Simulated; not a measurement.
# States layer by layer in Y/Nb(100)

The density of states of Y/Nb(100), projected onto the atoms of each layer (PBE, 5 × 5 k-points in the plane). Symbols along the top name the layers, the dashed line is the Fermi level. The brightest or darkest 1 % of values share one colour.

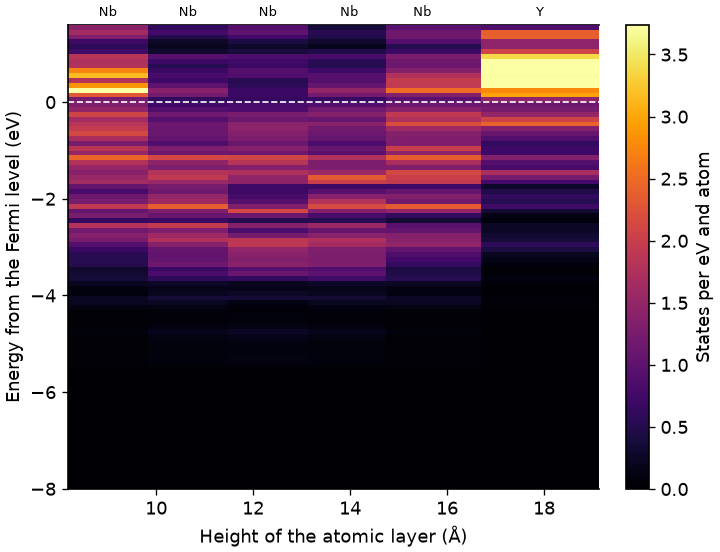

Within 1 eV of the Fermi level the Y layer at 17.9 Å has the most states, 2.36 per eV and atom, and the Nb layers at 10.7 and 12.3 Å the fewest, 0.94. There is one Y atom to 21.8 Å² of surface. Y sits on the upper face alone, on top of metal atoms; whether it would rather sit elsewhere isn't told here. The lower face is bare. Only some of the empty bands were computed, so the map stops below the last of them and may lack states near its top.

Run time: 4.6 min on 4 threads of Intel Xeon Gold 6455B (Sapphire Rapids), shared host (relaxation of atoms and DOS, PBE, YNb10, 22 atoms, k-mesh 5×5×1, cutoff 420 eV).
